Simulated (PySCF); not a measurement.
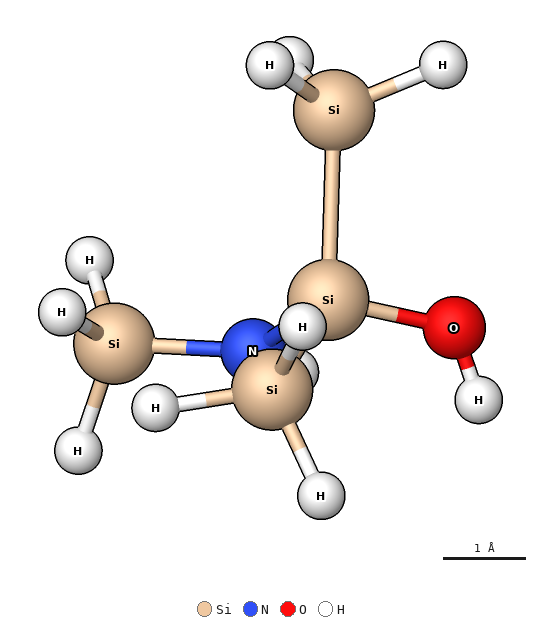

Fig. 1: The starting structure (ball-and-stick view, seen at a tilt). Bond lengths as drawn: H–N 1.03 Å, H–O 0.95 Å, H–Si 1.46 to 1.49 Å, N–Si 1.74 to 1.75 Å, O–Si 1.64 Å and Si–Si 2.29 to 2.34 Å.

**Run report: Si4NH11O, geometry relaxation**

System: Si4NH11O, SMILES O[Si]([SiH3])([SiH3])N[SiH3].
Method: PBE0-D3(BJ)/def2-SVP geometry optimisation, gas phase (PySCF 2.14.0).

## What the program printed
```
step   0  E = -1293.52662816  max force = 0.023324
step   1  E = -1293.53819067  max force = 0.002230
step   2  E = -1293.53869454  max force = 0.001377
step   3  E = -1293.53895151  max force = 0.001547
step   4  E = -1293.53911534  max force = 0.001283
step   5  E = -1293.53944329  max force = 0.001685
step   6  E = -1293.53969585  max force = 0.002211
step   7  E = -1293.54023106  max force = 0.003048
step   8  E = -1293.54090627  max force = 0.005056
step   9  E = -1293.54189351  max force = 0.004889
step  10  E = -1293.54311524  max force = 0.003551
step  11  E = -1293.54249342  max force = 0.006179
step  12  E = -1293.54366776  max force = 0.002719
step  13  E = -1293.54400219  max force = 0.001432
step  14  E = -1293.54411456  max force = 0.000989
step  15  E = -1293.54425579  max force = 0.000951
step  16  E = -1293.54430538  max force = 0.001120
step  17  E = -1293.54438145  max force = 0.000710
step  18  E = -1293.54442402  max force = 0.000521
step  19  E = -1293.54445871  max force = 0.000615
step  20  E = -1293.54448816  max force = 0.000838
step  21  E = -1293.54451663  max force = 0.000690
step  22  E = -1293.54453801  max force = 0.000694
step  23  E = -1293.54454969  max force = 0.000523
step  24  E = -1293.54455430  max force = 0.000278
optimisation converged
```

## Trajectory as extended XYZ (Å, eV, eV/Å), 13 of the 25 frames kept, from step=0 to step=24
```
17
Properties=species:S:1:pos:R:3:forces:R:3 step=0 energy=-35198.65241
Si    0.6001    0.0330   -0.4765   -0.9908   0.3526  -0.3934
Si    1.6030   -1.3092    1.0881    0.7590   0.4102   0.6462
Si    0.5554    2.3609   -0.2443    0.6629  -0.0404   0.8935
N    -1.0051   -0.5816   -0.7183   -1.1994  -0.4258  -0.2635
Si   -2.3862   -0.6637    0.3529    0.8406   0.2020  -0.1843
O     1.3158   -0.0884   -1.9442    0.7411   0.5224  -0.8309
H     0.7454   -1.7107    2.1954   -0.6187  -0.0855   0.5235
H     2.7650   -0.6034    1.6961    0.1461   0.1679   0.0769
H     2.1706   -2.5514    0.5751    0.1442  -0.6080  -0.5980
H     1.5595    3.0570   -1.0587    0.4124   0.0761  -0.4209
H    -0.7193    3.0136   -0.5105   -0.8119   0.0808  -0.2160
H     0.9101    2.7144    1.1617   -0.0322   0.0513   0.2176
H    -1.3197   -0.7051   -1.6922    0.5317   0.2207   0.3478
H    -3.3730    0.4061    0.0803   -0.2682   0.1639  -0.0237
H    -3.0212   -1.9786    0.1895   -0.3535  -0.3815   0.0906
H    -1.8290   -0.4708    1.7109   -0.0632  -0.0351   0.3155
H     1.4192   -0.9222   -2.3851    0.0997  -0.6714  -0.1808
17
Properties=species:S:1:pos:R:3:forces:R:3 step=2 energy=-35198.98075
Si    0.5469    0.0376   -0.5887    0.0529   0.0477  -0.0351
Si    1.6243   -1.2098    1.0959   -0.0128  -0.0303   0.0090
Si    0.5794    2.3604   -0.1693   -0.0111  -0.0096  -0.0177
N    -1.0657   -0.6045   -0.8056   -0.0303  -0.0503   0.0125
Si   -2.3575   -0.6955    0.3582   -0.0708  -0.0275  -0.0118
O     1.3608   -0.1319   -2.0424   -0.0281   0.0347  -0.0462
H     0.6887   -1.5671    2.2076    0.0224  -0.0082   0.0047
H     2.7886   -0.4717    1.6772    0.0116   0.0124  -0.0230
H     2.1350   -2.4785    0.4792   -0.0087  -0.0135   0.0250
H     1.6309    3.0313   -0.9949   -0.0099   0.0127   0.0010
H    -0.7611    2.9455   -0.4937    0.0193   0.0260  -0.0158
H     0.8671    2.6465    1.2723   -0.0143  -0.0333   0.0159
H    -1.3494   -0.6636   -1.7829    0.0249   0.0581   0.0185
H    -3.3780    0.3850    0.1724    0.0031   0.0002   0.0090
H    -3.0737   -2.0058    0.2754    0.0075  -0.0019   0.0077
H    -1.7480   -0.5457    1.7120    0.0161   0.0138  -0.0066
H     1.5030   -1.0319   -2.3525    0.0282  -0.0313   0.0528
17
Properties=species:S:1:pos:R:3:forces:R:3 step=4 energy=-35198.99220
Si    0.5352    0.0470   -0.6024   -0.0520  -0.0309   0.0485
Si    1.6183   -1.2019    1.0878    0.0092   0.0360   0.0070
Si    0.5805    2.3681   -0.1865    0.0059   0.0025   0.0186
N    -1.0850   -0.5848   -0.8115    0.0065   0.0030  -0.0250
Si   -2.3674   -0.7190    0.3602    0.0660  -0.0101   0.0008
O     1.3483   -0.1499   -2.0525    0.0002  -0.0398  -0.0392
H     0.7254   -1.5136    2.2468    0.0074   0.0243  -0.0024
H     2.8162   -0.4602    1.5951    0.0022  -0.0114  -0.0074
H     2.0903   -2.5039    0.5102   -0.0153   0.0134  -0.0210
H     1.6647    3.0452   -0.9634    0.0194  -0.0103   0.0230
H    -0.7305    2.9998   -0.5415   -0.0003  -0.0200  -0.0067
H     0.8220    2.5996    1.2742   -0.0087   0.0181  -0.0024
H    -1.3714   -0.5898   -1.7898   -0.0183   0.0267   0.0155
H    -3.3944    0.3615    0.2268   -0.0143   0.0021  -0.0109
H    -3.0705   -2.0334    0.2519   -0.0138  -0.0056   0.0052
H    -1.7273   -0.5998    1.7032   -0.0208  -0.0042   0.0109
H     1.5370   -1.0647   -2.2883    0.0267   0.0062  -0.0144
17
Properties=species:S:1:pos:R:3:forces:R:3 step=6 energy=-35199.00800
Si    0.4992    0.0592   -0.6246    0.0034  -0.0947  -0.0752
Si    1.6109   -1.1405    1.0728    0.0135  -0.0001  -0.0073
Si    0.6138    2.3737   -0.2103   -0.0191   0.0051  -0.0064
N    -1.1376   -0.5324   -0.8128    0.0948   0.0984   0.0125
Si   -2.3798   -0.8008    0.3773   -0.0250  -0.0179   0.0076
O     1.3034   -0.2083   -2.0748    0.0220   0.0033   0.1137
H     0.8339   -1.2847    2.3402   -0.0035   0.0263   0.0157
H     2.9046   -0.4501    1.3752    0.0019  -0.0090   0.0051
H     1.9285   -2.5138    0.5611   -0.0006  -0.0103  -0.0076
H     1.8153    3.0090   -0.8335    0.0270  -0.0188   0.0215
H    -0.6114    3.0808   -0.6990   -0.0142  -0.0019  -0.0149
H     0.6917    2.5618    1.2753   -0.0120   0.0250  -0.0092
H    -1.4616   -0.3940   -1.7700   -0.0577  -0.0337   0.0151
H    -3.4249    0.2722    0.3679    0.0063  -0.0053  -0.0002
H    -3.0760   -2.1069    0.1607    0.0034   0.0038   0.0024
H    -1.7184   -0.8079    1.7158    0.0035  -0.0098  -0.0205
H     1.5995   -1.1170   -2.2008   -0.0437   0.0396  -0.0524
17
Properties=species:S:1:pos:R:3:forces:R:3 step=8 energy=-35199.04093
Si    0.4183    0.1025   -0.6519    0.2600  -0.0264  -0.1721
Si    1.5681   -0.9901    1.0715   -0.0533  -0.2074  -0.0674
Si    0.7032    2.4027   -0.2962   -0.1627   0.0038  -0.0291
N    -1.2592   -0.3473   -0.7510   -0.0688   0.1994   0.1405
Si   -2.3470   -1.0517    0.4108   -0.1148  -0.1052  -0.0172
O     1.1883   -0.2901   -2.0953    0.0392   0.2103   0.1401
H     1.1721   -0.6292    2.4632   -0.0593   0.0054   0.0211
H     3.0085   -0.6334    0.8796    0.0255   0.0037   0.0100
H     1.4270   -2.4675    0.8588    0.0425  -0.0288   0.1067
H     2.1352    2.8207   -0.3915    0.0081  -0.0068  -0.0598
H    -0.1395    3.2240   -1.2223    0.0531   0.0457  -0.0209
H     0.2479    2.6890    1.1039   -0.0216  -0.0101  -0.0149
H    -1.7308    0.1333   -1.5171   -0.0193  -0.0710  -0.0505
H    -3.3815   -0.0692    0.8692    0.0523  -0.0104   0.0284
H    -3.0871   -2.2255   -0.1537    0.0289   0.0245  -0.0091
H    -1.5503   -1.5192    1.5824    0.0714   0.0338  -0.0022
H     1.6181   -1.1488   -2.1400   -0.0814  -0.0605  -0.0036
17
Properties=species:S:1:pos:R:3:forces:R:3 step=10 energy=-35199.10104
Si    0.4300    0.1527   -0.6560    0.0555   0.0580   0.0616
Si    1.4657   -1.0216    1.1012    0.0129  -0.0423  -0.0121
Si    0.7026    2.4615   -0.3536    0.0489  -0.0224  -0.0379
N    -1.2628   -0.2497   -0.7097   -0.1826  -0.0659   0.1330
Si   -2.2235   -1.1466    0.4345    0.0185  -0.0499  -0.0202
O     1.2072   -0.1906   -2.0958    0.0725   0.1642  -0.0942
H     1.0271   -0.5398    2.4470   -0.0246  -0.0375   0.0002
H     2.9405   -0.7902    0.9840    0.0026   0.0123  -0.0119
H     1.2188   -2.4954    0.9800    0.0367   0.0203   0.0438
H     2.1583    2.8083   -0.3280   -0.0179   0.0525  -0.0457
H     0.0107    3.2392   -1.4317    0.0413   0.0021  -0.0012
H     0.1155    2.8785    0.9590   -0.0332  -0.0457   0.0074
H    -1.8103    0.2532   -1.4060    0.0786   0.0368  -0.0711
H    -3.2099   -0.2764    1.1468    0.0052   0.0013   0.0164
H    -2.9932   -2.2541   -0.2136   -0.0009   0.0072  -0.0181
H    -1.2782   -1.7371    1.4280   -0.0430   0.0107   0.0130
H     1.4928   -1.0916   -2.2656   -0.0706  -0.1017   0.0371
17
Properties=species:S:1:pos:R:3:forces:R:3 step=12 energy=-35199.11608
Si    0.4682    0.1557   -0.6238   -0.0992  -0.0601   0.1398
Si    1.5036   -1.0573    1.1196   -0.0026   0.0840   0.0312
Si    0.7137    2.4711   -0.3543    0.0712  -0.0089  -0.0122
N    -1.2258   -0.2686   -0.6827   -0.0461   0.0188  -0.0142
Si   -2.2598   -1.1227    0.4296    0.0833  -0.0085  -0.0233
O     1.2230   -0.1551   -2.0826    0.0864  -0.0010  -0.0979
H     0.9554   -0.6765    2.4583    0.0120  -0.0096   0.0008
H     2.9649   -0.7285    1.1041   -0.0151   0.0059  -0.0183
H     1.3645   -2.5382    0.9431   -0.0245   0.0055  -0.0265
H     2.1470    2.8776   -0.4941   -0.0129   0.0222   0.0155
H    -0.0976    3.2176   -1.3681   -0.0092  -0.0191  -0.0053
H     0.2370    2.8714    1.0074   -0.0111  -0.0113   0.0015
H    -1.7258    0.1849   -1.4475    0.0290   0.0225  -0.0016
H    -3.2593   -0.2212    1.0820   -0.0107  -0.0001   0.0064
H    -3.0164   -2.2187   -0.2512   -0.0125  -0.0020  -0.0049
H    -1.3857   -1.7134    1.4841    0.0114  -0.0180   0.0055
H     1.3845   -1.0778   -2.3035   -0.0495  -0.0205   0.0035
17
Properties=species:S:1:pos:R:3:forces:R:3 step=14 energy=-35199.12823
Si    0.4567    0.1703   -0.6078   -0.0331  -0.0166   0.0056
Si    1.4901   -1.0275    1.1394    0.0105   0.0180  -0.0003
Si    0.7449    2.4822   -0.3711    0.0149   0.0049  -0.0015
N    -1.2456   -0.2151   -0.6448   -0.0038   0.0270   0.0084
Si   -2.2356   -1.1793    0.4140   -0.0083  -0.0107  -0.0034
O     1.1932   -0.1639   -2.0755    0.0509  -0.0179  -0.0088
H     0.9957   -0.5866    2.4804   -0.0113  -0.0115   0.0006
H     2.9592   -0.7494    1.0646   -0.0022   0.0108  -0.0001
H     1.2915   -2.5057    1.0083    0.0114  -0.0036  -0.0091
H     2.1869    2.8741   -0.4344   -0.0024   0.0045   0.0042
H     0.0011    3.2081   -1.4499   -0.0056  -0.0020  -0.0002
H     0.1909    2.9180    0.9498   -0.0016  -0.0024   0.0012
H    -1.7607    0.2990   -1.3589    0.0031   0.0047   0.0020
H    -3.2041   -0.3532    1.2006    0.0011  -0.0034   0.0006
H    -3.0282   -2.1954   -0.3470    0.0008   0.0013   0.0011
H    -1.3230   -1.8814    1.3629    0.0066   0.0023  -0.0003
H     1.2783   -1.0939   -2.3101   -0.0310  -0.0054  -0.0001
17
Properties=species:S:1:pos:R:3:forces:R:3 step=16 energy=-35199.13343
Si    0.4619    0.1726   -0.5902    0.0174   0.0175  -0.0576
Si    1.5004   -1.0166    1.1563   -0.0117  -0.0054   0.0032
Si    0.7638    2.4861   -0.3740   -0.0222  -0.0035  -0.0039
N    -1.2455   -0.1911   -0.6247    0.0278   0.0181  -0.0128
Si   -2.2330   -1.1951    0.3990   -0.0011  -0.0057   0.0032
O     1.1927   -0.1823   -2.0598   -0.0283  -0.0368   0.0478
H     0.9507   -0.6339    2.4938    0.0005  -0.0047   0.0026
H     2.9554   -0.6674    1.1217   -0.0003   0.0075   0.0070
H     1.3739   -2.4989    0.9857    0.0072   0.0009  -0.0059
H     2.1989    2.8945   -0.4670    0.0045  -0.0087   0.0017
H    -0.0093    3.1907   -1.4470    0.0019   0.0074   0.0050
H     0.2264    2.9289    0.9516    0.0033   0.0010  -0.0003
H    -1.7529    0.3369   -1.3341   -0.0211   0.0061   0.0177
H    -3.1814   -0.4040    1.2435    0.0012   0.0025  -0.0018
H    -3.0467   -2.1609   -0.4037    0.0017  -0.0018   0.0003
H    -1.3115   -1.9522    1.2958    0.0051  -0.0055   0.0001
H     1.1476   -1.1072   -2.3265    0.0141   0.0111  -0.0062
17
Properties=species:S:1:pos:R:3:forces:R:3 step=18 energy=-35199.13666
Si    0.4512    0.1800   -0.5938    0.0123   0.0060  -0.0020
Si    1.4966   -0.9919    1.1600   -0.0005   0.0017  -0.0007
Si    0.7672    2.4914   -0.3835    0.0017   0.0022  -0.0109
N    -1.2598   -0.1625   -0.6086   -0.0153  -0.0139   0.0118
Si   -2.2173   -1.2240    0.3872    0.0126  -0.0002  -0.0078
O     1.1829   -0.2161   -2.0506   -0.0268   0.0134  -0.0037
H     0.9028   -0.6728    2.4955   -0.0048  -0.0027  -0.0030
H     2.9317   -0.5656    1.1662    0.0004  -0.0024   0.0087
H     1.4542   -2.4739    0.9495    0.0025   0.0011   0.0010
H     2.2070    2.8840   -0.4750   -0.0020  -0.0020  -0.0068
H    -0.0029    3.2119   -1.4480    0.0045   0.0022   0.0014
H     0.2394    2.9318    0.9467   -0.0002  -0.0049   0.0022
H    -1.7890    0.4018   -1.2722    0.0006   0.0081   0.0044
H    -3.1265   -0.4824    1.3152   -0.0006  -0.0003   0.0027
H    -3.0673   -2.1329   -0.4436   -0.0014   0.0007  -0.0019
H    -1.2665   -2.0427    1.1957   -0.0046  -0.0021   0.0015
H     1.0875   -1.1359   -2.3202    0.0217  -0.0068   0.0032
17
Properties=species:S:1:pos:R:3:forces:R:3 step=20 energy=-35199.13840
Si    0.4392    0.1900   -0.5995   -0.0110  -0.0264   0.0417
Si    1.4923   -0.9724    1.1581    0.0056   0.0058   0.0005
Si    0.7652    2.4997   -0.3993    0.0157   0.0009  -0.0001
N    -1.2730   -0.1476   -0.5874   -0.0129   0.0128   0.0148
Si   -2.2072   -1.2530    0.3826    0.0036  -0.0049  -0.0080
O     1.1661   -0.2224   -2.0522   -0.0035   0.0201  -0.0431
H     0.8611   -0.6985    2.4866   -0.0079   0.0012  -0.0033
H     2.9134   -0.5036    1.2064   -0.0012  -0.0016   0.0014
H     1.5028   -2.4513    0.9225    0.0007  -0.0004  -0.0012
H     2.2085    2.8742   -0.5082   -0.0024   0.0029  -0.0021
H    -0.0079    3.2373   -1.4492   -0.0062  -0.0062  -0.0022
H     0.2600    2.9349    0.9414    0.0012   0.0047  -0.0005
H    -1.8209    0.4499   -1.2050    0.0101  -0.0028  -0.0104
H    -3.0811   -0.5542    1.3757    0.0008  -0.0027   0.0018
H    -3.0900   -2.1109   -0.4681   -0.0017   0.0022   0.0001
H    -1.2406   -2.1211    1.1174    0.0005   0.0009  -0.0001
H     1.1037   -1.1506   -2.3014    0.0086  -0.0065   0.0108
17
Properties=species:S:1:pos:R:3:forces:R:3 step=22 energy=-35199.13976
Si    0.4304    0.1997   -0.5924    0.0000  -0.0197   0.0106
Si    1.4892   -0.9603    1.1635   -0.0049  -0.0075   0.0008
Si    0.7679    2.5094   -0.4148    0.0018  -0.0032   0.0082
N    -1.2825   -0.1323   -0.5568    0.0030   0.0357   0.0089
Si   -2.1990   -1.2828    0.3763   -0.0050  -0.0058  -0.0028
O     1.1431   -0.2111   -2.0538    0.0011  -0.0001  -0.0144
H     0.8116   -0.7292    2.4773    0.0002   0.0025   0.0004
H     2.8954   -0.4566    1.2615   -0.0008   0.0043  -0.0043
H     1.5459   -2.4342    0.9030    0.0013   0.0005  -0.0005
H     2.2085    2.8750   -0.5741    0.0006   0.0017   0.0020
H    -0.0340    3.2398   -1.4479   -0.0077  -0.0043  -0.0007
H     0.3065    2.9597    0.9367    0.0025   0.0079  -0.0027
H    -1.8386    0.4879   -1.1439    0.0012  -0.0112  -0.0110
H    -3.0385   -0.6373    1.4333    0.0018  -0.0009  -0.0001
H    -3.1131   -2.0827   -0.4975    0.0000   0.0004   0.0008
H    -1.2205   -2.1987    1.0333    0.0044  -0.0008  -0.0012
H     1.1191   -1.1462   -2.2835    0.0004   0.0005   0.0058
17
Properties=species:S:1:pos:R:3:forces:R:3 step=24 energy=-35199.14020
Si    0.4280    0.2028   -0.5843    0.0062   0.0022  -0.0140
Si    1.4882   -0.9589    1.1689   -0.0046  -0.0041  -0.0004
Si    0.7696    2.5131   -0.4180   -0.0039  -0.0008   0.0014
N    -1.2862   -0.1196   -0.5416    0.0002   0.0143   0.0091
Si   -2.1946   -1.2932    0.3707   -0.0007  -0.0013  -0.0027
O     1.1326   -0.2083   -2.0506   -0.0017  -0.0056   0.0107
H     0.7957   -0.7437    2.4777    0.0032  -0.0001   0.0012
H     2.8866   -0.4369    1.2809    0.0006   0.0015  -0.0015
H     1.5659   -2.4300    0.8990    0.0002   0.0005   0.0006
H     2.2063    2.8804   -0.6059   -0.0001   0.0005  -0.0007
H    -0.0536    3.2300   -1.4443   -0.0002   0.0006   0.0008
H     0.3309    2.9789    0.9357    0.0002  -0.0012   0.0002
H    -1.8428    0.5028   -1.1255   -0.0018  -0.0062  -0.0039
H    -3.0198   -0.6775    1.4561    0.0006   0.0001   0.0003
H    -3.1200   -2.0671   -0.5143    0.0000  -0.0004   0.0001
H    -1.2083   -2.2276    0.9898    0.0000  -0.0010   0.0000
H     1.1126   -1.1450   -2.2740    0.0019   0.0010  -0.0012
```

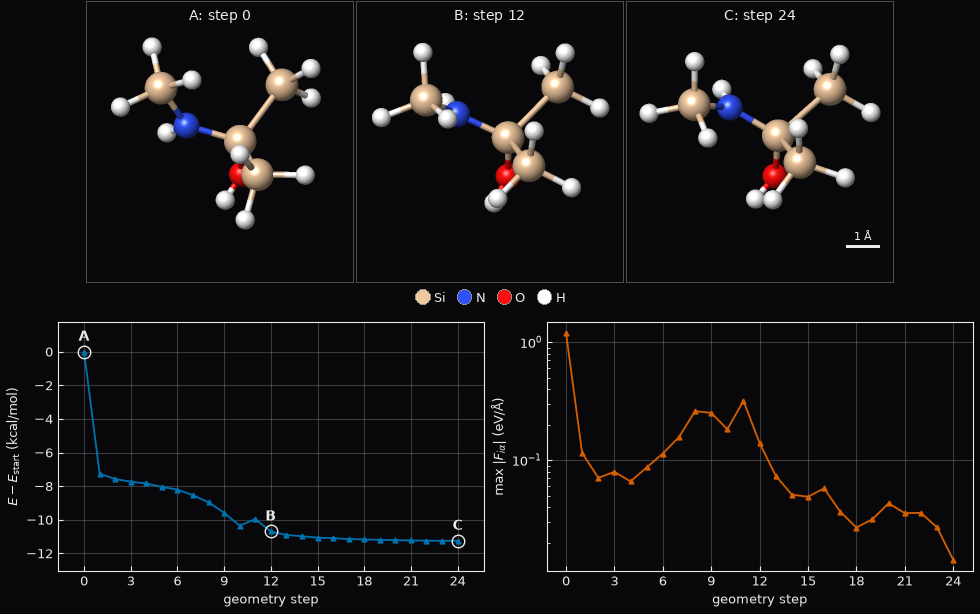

Fig. 2: Frames of the relaxation (ball-and-stick view, seen at a tilt) above the curves, on which the letters mark them (steps are counted from 0).

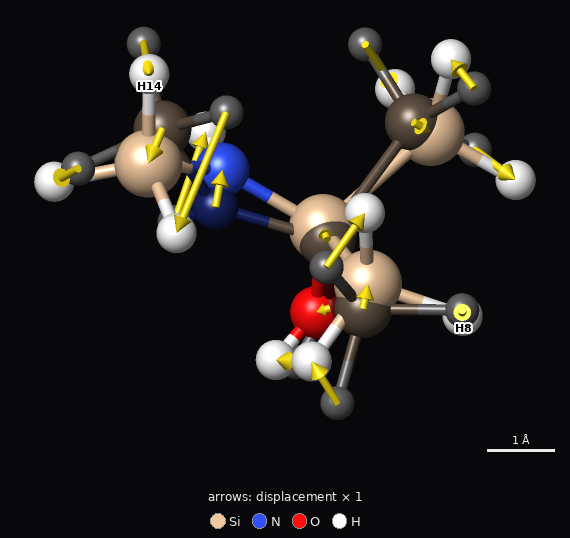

Fig. 3: Start (faint) and end (solid) with the displacements as yellow arrows, at true length (ball-and-stick view, seen at a tilt). The two geometries are laid on each other by the best rigid fit. After 24 geometry steps the energy has fallen by 11.2 kcal/mol. The largest force component goes from 1.2 to 0.014 eV/Å. The largest move after the best rigid fit is that of H16, 1.95 Å. By element the largest moves are H 1.95 Å, Si 0.59 Å, N 0.58 Å, O 0.21 Å. Among the contacts that change: Si1–Si2 2.293 → 2.355 Å, Si1–O6 1.637 → 1.678 Å, Si2–H7 1.457 → 1.496 Å, Si5–H15 1.469 → 1.496 Å. Among the angles that change: Si2–Si1–Si3 121.5° → 111.6°, N4–Si1–O6 104.7° → 112.9°, Si1–O6–H17 122.0° → 115.6°. (Atoms are counted from 1 in the order of the input.)

This output came from the following input.

## Input
```
{"job": {"xc": "PBE0", "basis": "def2-SVP", "d3": "d3bj", "grid": 2, "kind": "geom", "shake": 0.01}, "charge": 0, "multiplicity": 1}
Si     0.600101     0.033008    -0.476548
Si     1.603036    -1.309167     1.088147
Si     0.555352     2.360919    -0.244328
N     -1.005083    -0.581644    -0.718272
Si    -2.386238    -0.663712     0.352939
O      1.315821    -0.088424    -1.944226
H      0.745416    -1.710694     2.195390
H      2.765012    -0.603432     1.696081
H      2.170572    -2.551395     0.575090
H      1.559524     3.056945    -1.058728
H     -0.719309     3.013561    -0.510467
H      0.910090     2.714427     1.161686
H     -1.319707    -0.705086    -1.692187
H     -3.373043     0.406114     0.080245
H     -3.021196    -1.978581     0.189453
H     -1.829021    -0.470810     1.710945
H      1.419158    -0.922228    -2.385131
```

The first line tells a small driver script what to run in PySCF; the rest is the geometry in Å.

Command:
```bash
OMP_NUM_THREADS=1 python <driver script> task.json out
```

## Summary

```tsv
quantity	value
outcome	converged
total energy	−1293.544554 hartree
dipole moment	1.57 D
point group	C1
hardware	1 CPU thread, shared host
wall time	4.1 min
peak memory	0.81 GiB
```

Hardware: one thread of Intel Xeon 6975P-C. The machine was shared with other jobs.
